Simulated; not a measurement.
# Which band structure is which?

AlN and GaN in single layers of one structure, both computed with LDA. They differ in one element alone, Al and Ga, which stand in one column of the periodic table. Each panel has its zero at its own valence-band top.

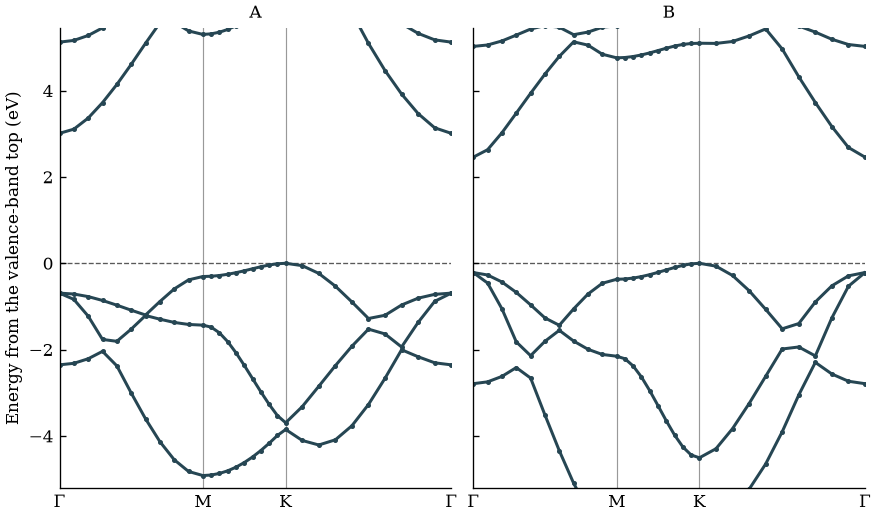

**Which panel shows which compound? The gap falls down the column in these runs.**

A is AlN and B is GaN.

| compound | a (Å) | gap on the path (eV) | kind | valence top | conduction bottom |
| --- | --- | --- | --- | --- | --- |
| AlN | 3.09 | 3.01 | indirect | K | Γ |
| GaN | 3.15 | 2.46 | indirect | K | Γ |

Both gaps are indirect on this path.

Measured cost of the runs behind these results (SCF and bands, LDA, 2 atoms, k-mesh 9×9×1, cutoff 420 eV), all on 4 threads of Intel Xeon 6975P-C (Granite Rapids), shared host:

| formula | wall time |
| --- | --- |
| AlN | 1 s |
| GaN | 1.1 s |
